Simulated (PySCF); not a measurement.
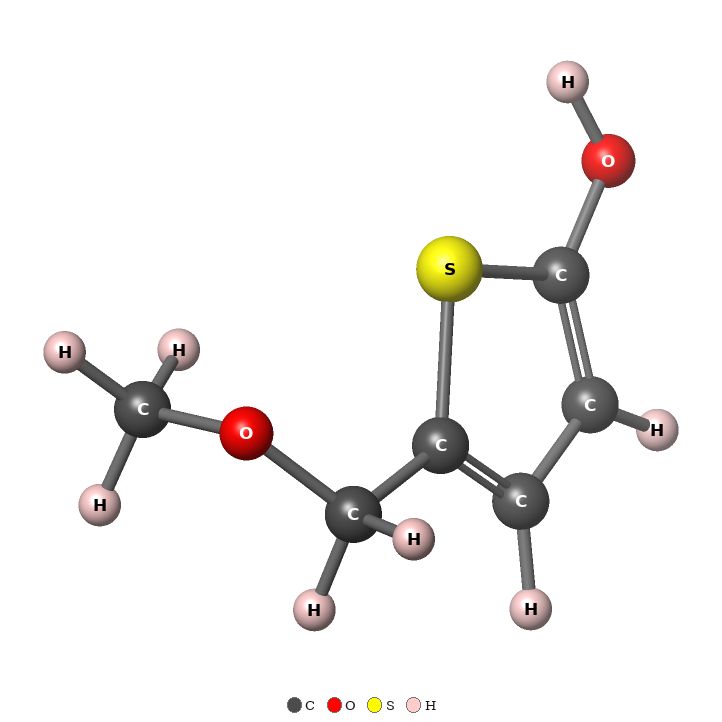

Geometry: an image of a reaction path computed with GFN2-xTB, not a minimum. Method: PBE0/pcSseg-1, gas phase (PySCF 2.14.0).

What does the calculation give?

The species is C6H8O2S (`COCc1ccc(O)s1`).
- dipole moment: 1.00 D
- HOMO energy (Kohn–Sham orbital): −6.05 eV
- LUMO energy (Kohn–Sham orbital): −0.13 eV
- HOMO–LUMO gap: 5.91 eV

The PBE0/pcSseg-1 NMR shielding run behind this (17 atoms in its input) needed 34 s of wall time on one thread (processor not recorded).
